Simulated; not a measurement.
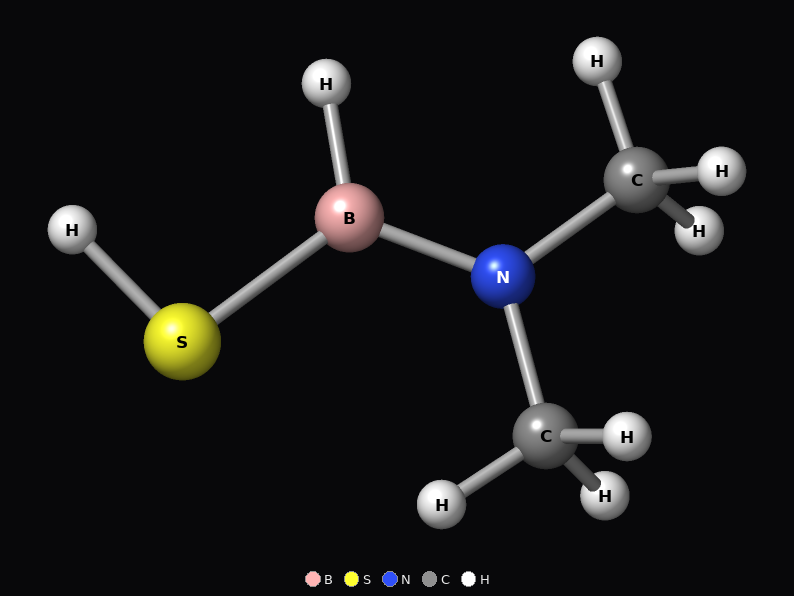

Sticks follow a distance rule. Harmonic vibrations computed with RKS PBE0-D4/def2-TZVP at a stationary point of the same level.

> How many imaginary frequencies does it have?

A minimum: no imaginary frequency, and the lowest mode lies at 106 cm⁻¹.

> List the wavenumbers.

33 modes: 106, 179, 208, 229, 279, 371, 386, 445, 724, 829, 867, 908, 1074, 1084, 1118, 1173, 1175, 1271, 1440, 1452, 1471, 1479, 1484, 1495, 1560, 2632, 2738, 3013, 3021, 3061, 3070, 3145, 3154 cm⁻¹.

Timing: the PBE0-D4/def2-TZVP vibrational analysis behind this (13 atoms in its input) needed 2.5 min (wall time) on 8 threads of virtual AMD Turin. The host was shared, so the time is rough. The program was a development build.
